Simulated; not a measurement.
## Single-point calculation of N₂

The run: single-point calculation of N₂. Method and program: r2SCAN/def2-TZVPP, RKS.

The geometry was optimised with wB97X-V/def2-SVP.

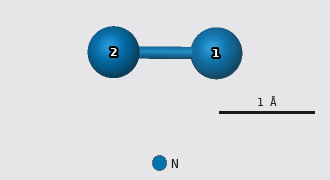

**Figure 1.** The structure (ball-and-stick view, seen at a tilt; atoms are numbered from 1 in the order of the input).

## Input
```yaml
crystal:
  periodic: [false, false, false]
  atoms:
    - {symbol: "N", position_ang: [-0.507339, 0.992767, -0.166469]}
    - {symbol: "N", position_ang: [-0.012761, 0.025033, -0.004231]}
basis:
  gaussian:
    orbitals: def2-TZVPP
hamiltonian:
  xc: r2scan
```

Hardware: 1 thread of Arm Neoverse V2, 24 GiB of memory available, shared host.

Command:
```bash
dft run in.yaml --threads 1 --pin off --max-ram 3480MiB --events-out events.jsonl --progress --plain --runs-dir runs
```

## Log
```
Functional definition: r2SCAN
  name "r2SCAN"
  parameter k0 = 0.174
  parameter k1 = 0.065
  parameter a1 = 4.9479
  exchange = r2scan_x(k0 = k0, k1 = k1, a1 = a1)
  correlation = r2scan_c
310 factors; their error is unknown
mean field evaluation 1: about -2978.6582 eV, gradient 2.7e1 eV
mean field evaluation 2: about -2979.2422 eV, gradient 2.0e1 eV
mean field evaluation 4: about -2979.9756 eV, gradient 8.8e-2 eV
mean field evaluation 8: about -2979.9748 eV, gradient 1.0e-3 eV
mean field -2979.97477717 eV, -109.5120531617 hartree, gradient 5.9e-6 eV, S^2 0.000000; 0 other end points of the search recorded, 0 dependent functions left out
reference -2979.97478163 eV, -109.5120533255 hartree; 7, 7 occupied and 55, 55 virtual orbitals, 310 factors
Total energy: -2979.97478163 eV, -109.5120533255 hartree
```

## Summary

| quantity | value |
| --- | --- |
| outcome | converged |
| total energy | −109.512053 hartree |
| basis functions | 62 |
| SCF solution under orbital rotations | stable |
| wall time | 0.72 s |
| peak memory | 0.084 GiB |
